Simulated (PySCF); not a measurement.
## NMR shielding calculation, with input and output: C4H2ClFO2S

C4H2ClFO2S, SMILES O=S1(=O)C=C(F)C(Cl)=C1, computed with GIAO KT2/pcSseg-1 NMR shielding, non-relativistic, gas phase (PySCF 2.14.0).

The geometry comes from this level: GFN2-xTB. Figures and captions count atoms from 1; the log counts them from 0 in places.

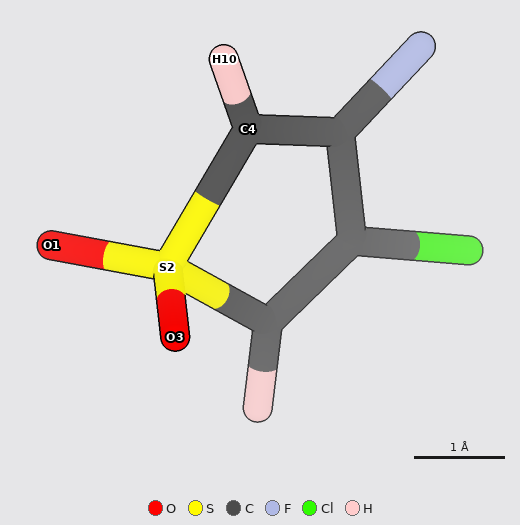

Figure 1. The input geometry (stick view, seen at a tilt; atoms are numbered from 1 in the order of the input). Bond lengths as drawn: C–C 1.32 to 1.47 Å, C–Cl 1.71 Å, C–F 1.33 Å, C–H 1.07 Å, C–S 1.80 Å and O–S 1.43 Å.

### Input
```
{"job": {"kind": "nmr", "xc": "KT2", "basis": "pcSseg-1", "pop": false}, "charge": 0, "multiplicity": 1}
O     -1.925478    -0.864213    -1.274012
S     -1.281689    -0.568427    -0.031595
O     -1.974256    -0.881321     1.179919
C     -0.702195     1.135867    -0.006260
C      0.621734     1.105854     0.019601
F      1.415693     2.172922     0.045463
C      1.250011    -0.226613     0.019020
Cl     2.954509    -0.332248     0.048193
C      0.391131    -1.240171    -0.005300
H     -1.346506     1.990722    -0.009472
H      0.602470    -2.289701    -0.011519
```

The first line tells a small driver script what to run in PySCF; the rest is the geometry in Å.

Command:
```bash
OMP_NUM_THREADS=1 python <driver script> task.json out
```

### Log
```
coarse grid: 12096 points
cycle   1  E = -1274.3151649542  dE =  2.335e+00  |g| = 1.383e+00  |ddm| = 3.761e+00
cycle   2  E = -1270.1188194684  dE =  4.196e+00  |g| = 4.325e+00  |ddm| = 5.504e+00
cycle   3  E = -1274.5357217723  dE = -4.417e+00  |g| = 7.112e-01  |ddm| = 4.903e+00
cycle   4  E = -1274.6368455223  dE = -1.011e-01  |g| = 3.847e-01  |ddm| = 1.336e+00
cycle   5  E = -1274.6624463201  dE = -2.560e-02  |g| = 1.938e-01  |ddm| = 4.988e-01
cycle   6  E = -1274.6705866261  dE = -8.140e-03  |g| = 5.205e-02  |ddm| = 2.003e-01
cycle   7  E = -1274.6713164755  dE = -7.298e-04  |g| = 1.907e-02  |ddm| = 6.714e-02
cycle   8  E = -1274.6713879741  dE = -7.150e-05  |g| = 6.256e-03  |ddm| = 2.212e-02
cycle   9  E = -1274.6713945789  dE = -6.605e-06  |g| = 3.147e-03  |ddm| = 9.753e-03
final grid: 113088 points
cycle  10  E = -1274.8352125399  dE = -1.720e-04  |g| = 3.861e-02  |ddm| = 8.593e-02
cycle  11  E = -1274.8343952180  dE =  8.173e-04  |g| = 7.215e-02  |ddm| = 1.068e-01
cycle  12  E = -1274.8354449472  dE = -1.050e-03  |g| = 9.559e-03  |ddm| = 8.437e-02
cycle  13  E = -1274.8354633679  dE = -1.842e-05  |g| = 5.323e-03  |ddm| = 1.563e-02
cycle  14  E = -1274.8354705163  dE = -7.148e-06  |g| = 9.397e-04  |ddm| = 5.677e-03
cycle  15  E = -1274.8354707085  dE = -1.923e-07  |g| = 1.671e-04  |ddm| = 1.116e-03
cycle  16  E = -1274.8354707122  dE = -3.687e-09  |g| = 1.008e-04  |ddm| = 2.504e-04
cycle  17  E = -1274.8354707147  dE = -2.530e-09  |g| = 1.686e-05  |ddm| = 1.077e-04
cycle  18  E = -1274.8354707148  dE = -5.093e-11  |g| = 1.087e-05  |ddm| = 2.768e-05
```

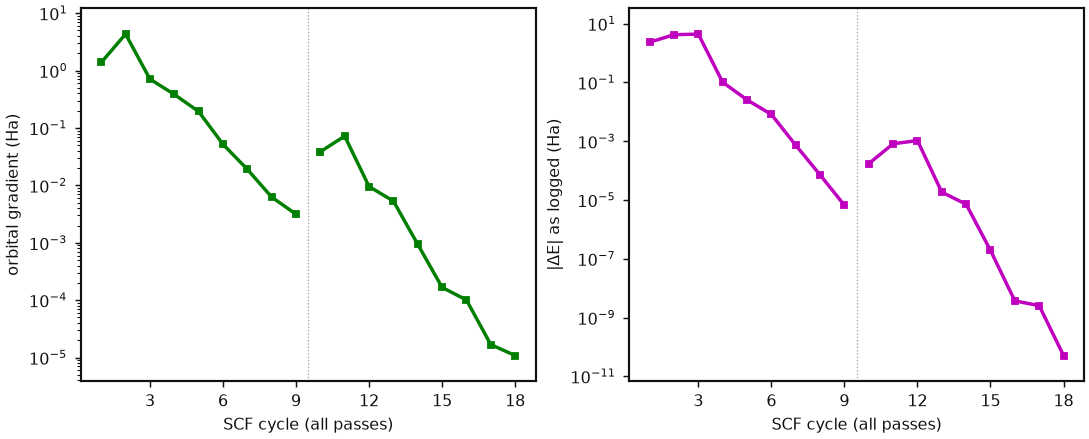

Figure 2. Convergence of the self-consistent field: orbital gradient and size of the energy change against the SCF cycle. The dotted line marks the change from a coarse to the final integration grid. The first 9 cycles use a coarse grid, the final grid takes over at cycle 10, and the field converges after 18 cycles in all.

```
converged SCF energy = -1274.8354707148

GIAO shielding tensors (ppm)
atom      isotropic    diamagn.    paramagn.     s11        s22        s33       span
  0 O      131.369     396.844    -265.475     54.974     70.558    268.574    213.601
  1 S      230.568    1051.488    -820.920     86.018    191.843    413.844    327.826
  2 O      131.338     396.863    -265.524     54.773     70.779    268.463    213.691
  3 C       75.353     266.312    -190.959     17.027     77.890    131.142    114.115
  4 C       26.511     248.692    -222.181    -49.490     55.955     73.067    122.557
  5 F      281.090     470.622    -189.532    207.334    247.683    388.253    180.919
  6 C       51.136     258.814    -207.678    -27.471     70.314    110.566    138.037
  7 Cl     743.897    1147.449    -403.552    537.138    797.741    896.813    359.675
  8 C       55.249     259.660    -204.411    -16.819     66.434    116.132    132.951
  9 H       25.504      30.610      -5.106     24.584     25.778     26.150      1.565
 10 H       25.262      31.489      -6.227     24.414     24.514     26.857      2.443
```

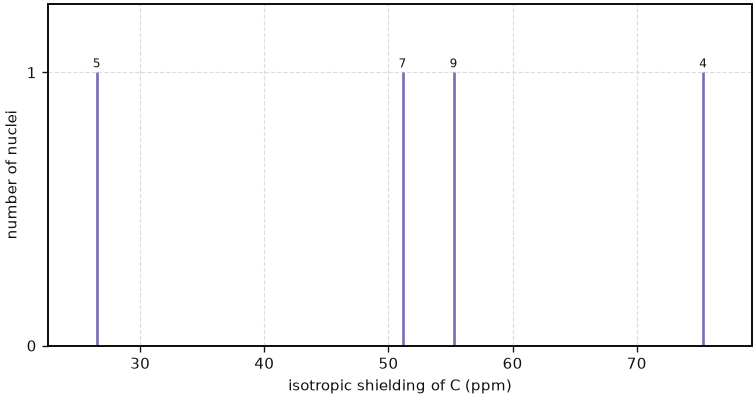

Figure 3. Isotropic shieldings of the carbon nuclei in this fixed geometry, labelled by atom number; shielding grows to the right, so chemical shift grows to the left. The least shielded is C5 (26.5 ppm), the most shielded C4 (75.4 ppm).

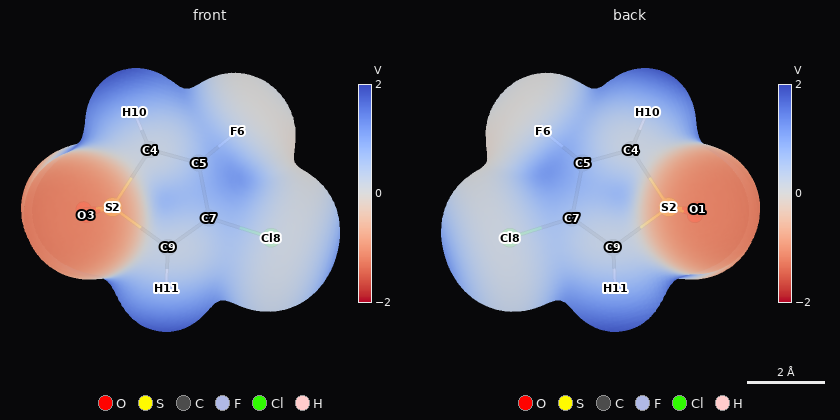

Figure 4. The electrostatic potential painted on the density surface at 0.002 e/bohr³, seen face on and from behind; the colour scale runs from red (negative) to blue (positive). Its dipole moment is 2.44 D.

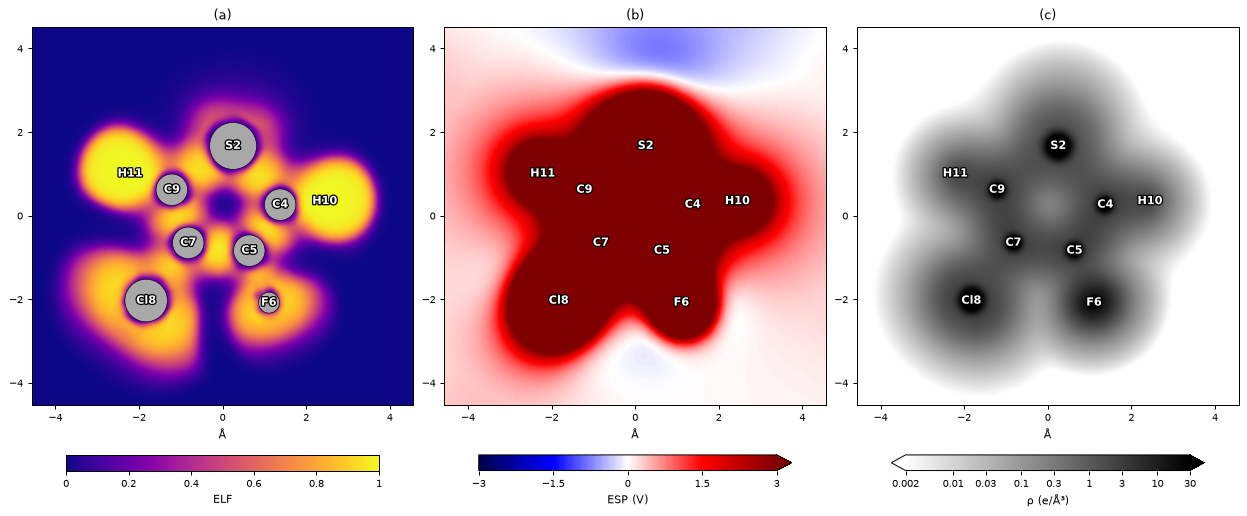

Figure 5. (a) ELF; (b) electrostatic potential; (c) electron density on the plane of atoms C5, C7 and C9. Grey discs, where drawn, cover atomic cores. C–C (1.32 Å): ρ at the midpoint is about 2.3 e/Å³; the ELF peaks at about 0.95 between the atoms (a multiple bond by its length, whose ELF region spreads away from the axis). C–F (1.33 Å): ρ is about 2.3 e/Å³ halfway; the ELF peaks at about 0.85 between the atoms, which marks a shared but strongly polarised pair.

### Key numbers

```json
{"quantity": "outcome", "value": "converged"}
{"quantity": "total energy", "value": "−1274.835471 hartree"}
{"quantity": "HOMO", "value": "−6.80 eV"}
{"quantity": "LUMO", "value": "−3.60 eV"}
{"quantity": "dipole moment", "value": "2.44 D"}
{"quantity": "isotropic shielding, O", "value": "131.3 ppm"}
{"quantity": "isotropic shielding, S", "value": "230.6 ppm"}
{"quantity": "isotropic shielding, C", "value": "26.5 to 75.4 ppm"}
{"quantity": "isotropic shielding, F", "value": "281.1 ppm"}
{"quantity": "isotropic shielding, Cl", "value": "743.9 ppm"}
{"quantity": "hardware", "value": "1 CPU thread, shared host"}
{"quantity": "wall time", "value": "32 s"}
{"quantity": "peak memory", "value": "0.66 GiB"}
```

### Remarks

Settings chosen away from the usual ones: KT2/pcSseg-1.

Hardware used: one thread of Arm Neoverse V2. The machine was shared with other jobs.
